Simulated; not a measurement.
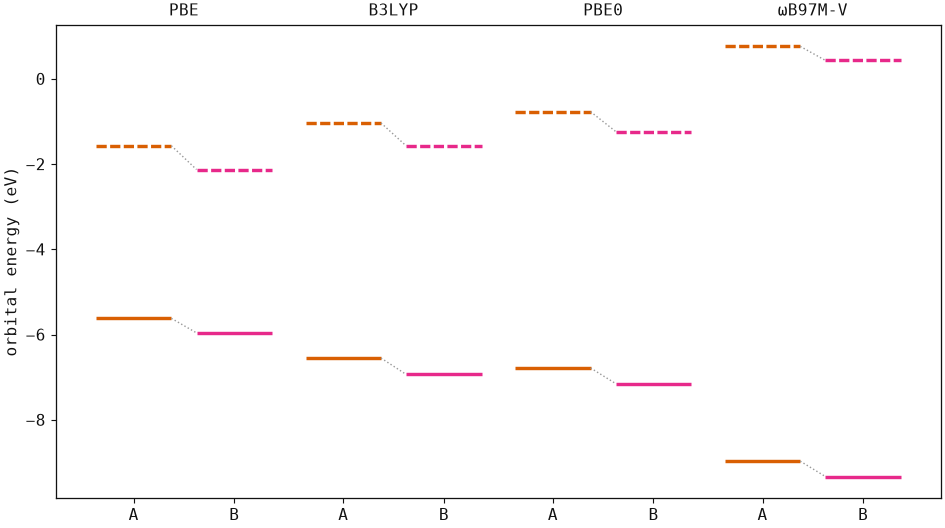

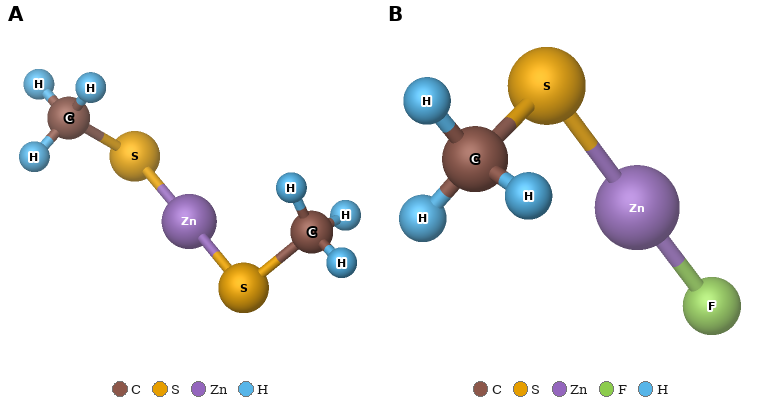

One change: A, C₂H₆S₂Zn (SMILES C[S][Zn][S]C), becomes B, CH₃FSZn (SMILES C[S][Zn][F]). CH₃S (bound through S) on Zn is replaced by F. HOMO (solid) and LUMO (dashed) computed in def2-TZVPP at PBE0-D4/def2-TZVP geometries, both minima by their frequencies, gas phase. Empty levels above zero depend strongly on the basis.

What does the change do to HOMO and LUMO?

Answer. PBE: the HOMO falls by 0.34 eV, the LUMO falls by 0.56 eV, and the separation goes from 4.05 to 3.83 eV. B3LYP: the HOMO falls by 0.38 eV, the LUMO falls by 0.54 eV, and the separation goes from 5.52 to 5.36 eV. PBE0: the HOMO falls by 0.37 eV, the LUMO falls by 0.46 eV, and the separation goes from 6.01 to 5.92 eV. ωB97M-V: the HOMO falls by 0.36 eV, the LUMO falls by 0.33 eV, and the separation goes from 9.73 to 9.76 eV.

Do the functionals agree on the effect?

Answer. They agree on the direction for both levels; the HOMO shift lies between −0.38 and −0.34 eV and the LUMO shift between −0.56 and −0.33 eV, while the separations themselves differ by up to 5.9 eV between functionals.

Caveats: one conformer of each flexible molecule.
